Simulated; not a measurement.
# Pair distribution of amorphous 90TeO₂–10Bi₂O₃ (mol %)

Amorphous 90TeO₂–10Bi₂O₃ (mol %) at 5.85 g/cm³. 96 atoms were held at 1800 K for 1 ps with the machine-learned potential MACE-MP-0b2 and cooled to 300 K within 6.6 ps, a quench that leaves the atoms little time to order. After that the atoms were relaxed with PBE in the fixed cell. The density was set from the start. At this density PBE finds a pressure of 2.0 GPa: the cell would rather grow. g(r) compares the number of pairs at each distance with that of a uniform spread of atoms; distances are smeared by 0.09 Å. Other pairs aren't drawn.

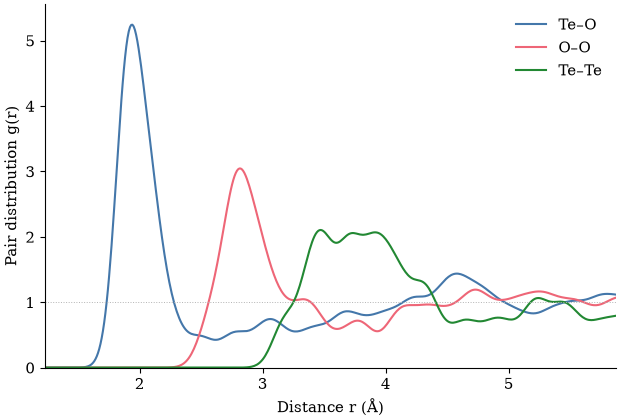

g(r) of Te–O peaks at 1.9 Å. Counted to 2.4 Å, a Te atom has 3.7 O neighbours on average, and 0.1 Å less or more makes that 3.6 or 3.9. The curves end at 5.9 Å, half the width of the periodic box.

Unless a measurement is named, the values are calculated.

Measured cost: 5.9 min on 4 threads of Arm Neoverse V2, shared host (relaxation of atoms, PBE, Bi2Te9O21, 96 atoms, k-mesh 1×1×1, cutoff 420 eV).
